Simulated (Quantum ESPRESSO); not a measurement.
# MgF₂: electron bands

A single layer of MgF₂ with a hexagonal cell, 1.9 Å from its lowest to its highest nuclei, with a = 3.072 Å in the plane. The bands below were taken from a PBE calculation by Quantum ESPRESSO (a plane-wave cutoff of 1034 eV). Dots are the computed points. Zero is the top of the valence band.

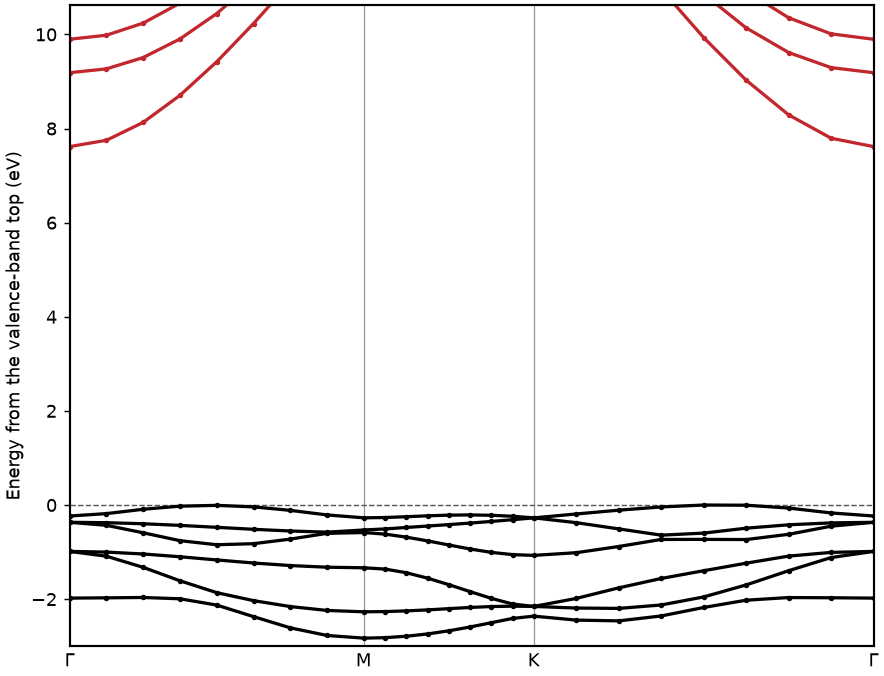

## Read from the plot

1. Where on the path does the valence band peak?
2. Where does the lowest empty state lie?
3. Is the gap on this path direct, and how large is it?

## Answers

1. Between K and Γ (about 50 % of the way from K). Another maximum, between M and Γ (about 50 % of the way from M), lies only 7 meV lower.
2. At Γ.
3. Indirect, 7.62 eV; the smallest vertical gap is 7.85 eV.

Gaps from PBE tend to fall short of measured ones, often by a third or more.

Measured cost of this study's runs, whether or not they are used above (Quantum ESPRESSO's pw.x, PBE, MgF2, 3 atoms, cutoff 76 Ry), all on 4 MPI ranks of Arm Neoverse V2, shared host:

| run | k-mesh | wall time |
| --- | --- | --- |
| SCF | 12×12×1 | 10 s |
| bands at fixed density | – | 5.1 s |

Each time is that of one step. Some steps read the files of earlier runs, which need not all be listed here.

[This study's Quantum ESPRESSO runs used version 7.5.]
